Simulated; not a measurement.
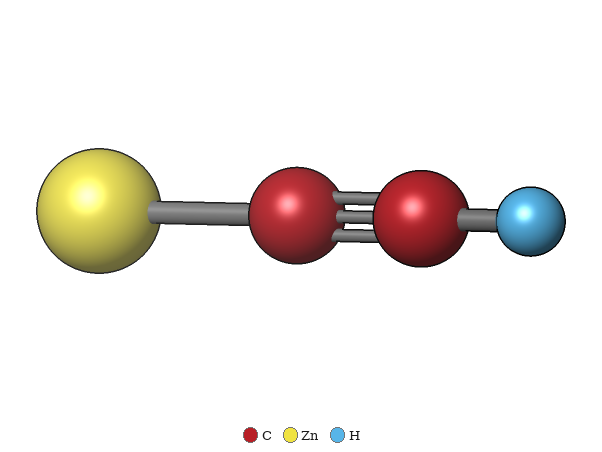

The species is neutral and a spin doublet. Computed geometry: PBE0-D4/def2-TZVP optimisation. No frequency run is at hand to confirm it as a minimum. Level of theory: UKS r2SCAN-D4/def2-TZVPP.

Computed properties:

The species is C2HZn (`C#[C][Zn]`).
- ⟨S²⟩ of the determinant: 0.756

Time and hardware: the r2SCAN-D4/def2-TZVPP run behind this (4 atoms in its input) took 6.5 s of wall time on 2 threads of Arm Neoverse V2. The host was shared with other jobs. The program was a development build.
